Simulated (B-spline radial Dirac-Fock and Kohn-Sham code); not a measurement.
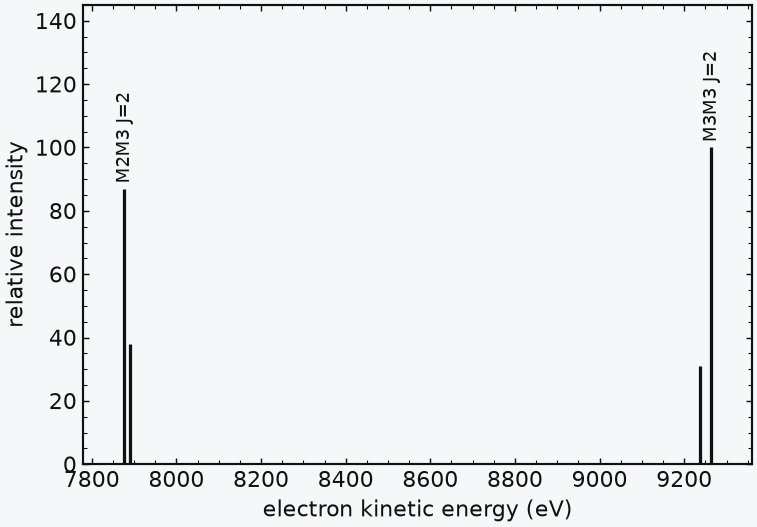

**Figure.** The Auger multiplet of an L3 hole with both final holes in M23, lines labelled by the leading pair of holes and J, as sticks. Kinetic energies count from the vacuum level; very weak lines are left out. Lines are named by their largest jj component, which in light atoms can differ from the customary names. The figure is for Fm²⁵⁺ in the configuration [Xe] 4f14 5d7. The calculation used Dirac–Fock ΔSCF energies in intermediate coupling of the two holes, Coulomb rates, valence shells as spectators (a B-spline radial atomic code).

The strongest line is L3-M3M3 J=2 at 9.2637 keV (39 % of the multiplet), followed by L3-M2M3 J=2 at 7.8768 keV (34 %), L3-M2M3 J=1 at 7.8902 keV (15 %), L3-M3M3 J=0 at 9.2364 keV (12 %). The lines shown span 7.877 keV to 9.264 keV.
